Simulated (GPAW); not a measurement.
# 1T-SbSI monolayer: simulated STM images, part 2 of 2

What would a tunnelling microscope show on 1T-SbSI monolayer?

GPAW 26.7.0; GPAW, PAW setups; layer in a repeated cell with vacuum, relaxation of atoms and in-plane cell (the session's first sound run).

So far. Step 2 (Relaxing the atoms): The relaxation lowered the energy of the cell by 0.410 eV (energies extrapolated to zero smearing; the optimiser's log prints free energies). The largest force left on a free atom is 0.013 eV/Å.

### Step 3. Plane waves, PBE (continued)

Level of this step: GPAW, PAW setups; slab in vacuum (GPAW).

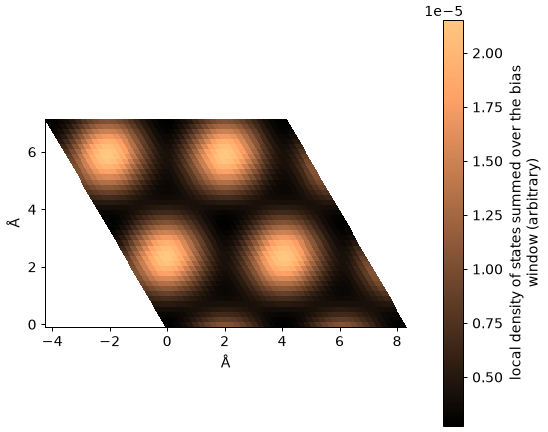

Local density of states summed over the bias window over a1 and a2. Sample bias -1 V, constant height 3.0 Å over the top atom. The cell is repeated, with its origin at the lower left corner.

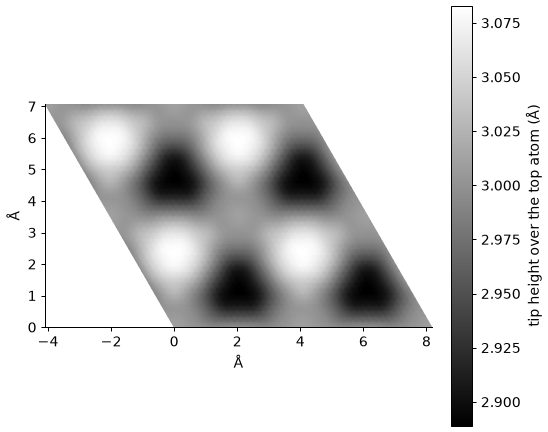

Tip height over the top atom over a1 and a2. Sample bias 1.5 V, constant current at the mean current 3.0 Å over the top atom. The cell is repeated, with its origin at the lower left corner.

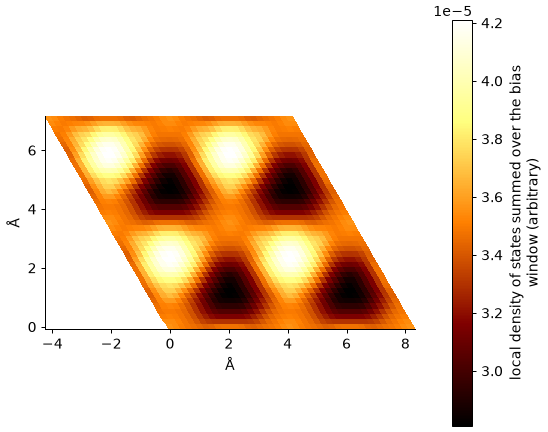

Local density of states summed over the bias window over a1 and a2. Sample bias 1.5 V, constant height 3.0 Å over the top atom. The cell is repeated, with its origin at the lower left corner.

The layer is gapped, so the Fermi level lies somewhere inside the gap, set by smearing and numerics, and these work functions are no property of the material; the band edges below the vacuum level are. The potential is flat to 1.5e-4 eV/Å where it is read, so the vacuum is wide enough.

### Step 4. A changed run

One more run, with changed settings.

run.py

```python
import json
import numpy as np
from ase import Atoms
from gpaw import GPAW, PW
from gpaw.external import ConstantElectricField

slab = Atoms(
    ['I', 'Sb', 'S'],
    positions=[
        [2.04192, 1.17891, 7.00000],
        [0.00000, -0.00000, 9.13938],
        [0.00000, 2.35781, 10.44610]],
    cell=[[4.08384, 0.0, 0.0], [-2.04192, 3.53672, 0.0], [0.0, 0.0, 17.4461]],
    pbc=[True, True, False])

slab.calc = GPAW(mode=PW(400), xc='PBE', kpts={'size': (9, 9, 1), 'gamma': True},
                 occupations={'name': 'fermi-dirac', 'width': 0.05}, nbands='160%',
                 convergence={'density': 1e-05}, maxiter=75,
                 poissonsolver={'dipolelayer': 'xy'},
                 external=ConstantElectricField(3.0, [0, 0, 1]),
                 symmetry={'tolerance': 1e-3}, txt='slab.txt')
result = {}
energy = slab.get_potential_energy()
fermi = slab.calc.get_fermi_level()
v = slab.calc.get_electrostatic_potential().mean((0, 1)) - fermi
n = slab.calc.get_pseudo_density().mean((0, 1))
L = slab.cell[2, 2]
z = np.arange(len(v)) * L / len(v)
low, high = slab.positions[:, 2].min(), slab.positions[:, 2].max()
below, above = np.interp([low - 4.8, high + 4.8], z, v)
slopes = [np.interp(x, z, np.gradient(v, z)) for x in (low - 4.8, high + 4.8)]
eps = np.array([[slab.calc.get_eigenvalues(k, s) for k in range(len(slab.calc.get_ibz_k_points()))]
                for s in range(slab.calc.get_number_of_spins())]) - fermi
top, bottom = eps[eps < 0].max(), eps[eps > 0].min()
dipole = slab.get_dipole_moment()[2]
print(f'energy {energy:.4f} eV, Fermi level {fermi:.4f} eV, dipole {dipole:.5f} e A')
print(f'potential 4.8 A off the faces, from the Fermi level: lower {below:.4f} eV, upper {above:.4f} eV')
print(f'slope of the potential there: lower {slopes[0]:.5f}, upper {slopes[1]:.5f} eV/A')
print(f'nearest levels on the mesh: {top:.4f} and {bottom:.4f} eV')
print('magnetic moment', round(slab.get_magnetic_moment(), 3))
result.update(energy=energy, fermi=fermi, dipole=dipole, below=below, above=above, slopes=slopes, edges=[top, bottom],
              z=z.tolist(), v=v.tolist(), n=n.tolist(), positions=slab.positions.tolist(),
              forces=slab.get_forces(apply_constraint=False).tolist(), moments=slab.get_magnetic_moments().tolist())
json.dump(result, open('result.json', 'w'))
```

On the command line:

```sh
OMP_NUM_THREADS=1 OPENBLAS_NUM_THREADS=1 python run.py
```

Output:

```text
energy -13.0794 eV, Fermi level -4.4971 eV, dipole 1.97745 e A
potential 4.8 A off the faces, from the Fermi level: lower 21.7601 eV, upper -1.3106 eV
slope of the potential there: lower -1.72138, upper 0.03728 eV/A
nearest levels on the mesh: -0.0929 and 0.0448 eV
magnetic moment 0.0
```

Wall time 51 s (1 thread of INTEL XEON PLATINUM 8581C at 2.10GHz (Emerald Rapids), shared host); peak memory 0.3 GiB.

The run finished. A setting was moved off its sound value on purpose, so it serves as a test and not as the result.

The fault put into the input: a field far too strong (field = 3.0).

The two runs compared:

```
                     quantity  this run  sound run  difference
dipole along the normal (e·Å)    1.9775  -0.032751        2.01
```

The dipole along the normal changes sign: 1.98 e·Å against -0.0328 e·Å.

### Step 5. Summary of results

```json
{"work function, upper and lower face (Fermi level placed in the gap by the smearing)": "5.297 and 4.887 eV", "ionisation energy from the upper face (highest filled level on the mesh)": "6.13 eV", "electron affinity from the upper face (lowest empty Kohn-Sham level on the mesh)": "4.56 eV", "dipole along the normal": "-0.0328 e Å", "corrugation at -2 V": "0.541 Å", "corrugation at -1 V": "0.855 Å", "corrugation at 1.5 V": "0.194 Å"}
```

What this shows: The corrugation at constant current is largest at -1 V, where the tip height varies by 0.86 Å over the cell. Negative sample bias images filled states, positive bias empty ones. The two faces differ by 0.41 eV, the step that the slab's dipole makes (e p/(ε0 A) gives 0.41 eV), so the dipole layer is needed. The levels nearest the Fermi level on the mesh lie 1.57 eV apart, so the slab is gapped there: the smearing puts the Fermi level inside the gap, and from either face the ionisation energy is the work function plus 0.83 eV. Both are Kohn-Sham levels on the mesh, and semilocal gaps are too small, so the affinity tends to come out too large and the ionisation energy too small. The images are of Tersoff-Hamann type: an s-wave tip, no tip-sample forces, heights closer than in a microscope. With elements this heavy, spin-orbit coupling can move band edges by tenths of an eV. The relaxation of atoms and cell ran in a fully periodic cell without the dipole layer, so the atoms of this polar layer felt a small spurious field. Biases count from a Fermi level whose place in the gap is arbitrary, so only their reach past the band edges has a meaning. The layer's cell and atoms come from the relaxation; spin-orbit coupling and temperature are left out.

[Logs are printed without paths, hosts, clocks, repeated set-up lines and the standing remarks that a program may print on its own settings, such as how far it seeks lower states.]

[Hosts, paths, dates, database ids (printed as entryN), source tags and the programs' standing remarks are cut or masked in the printed files.]
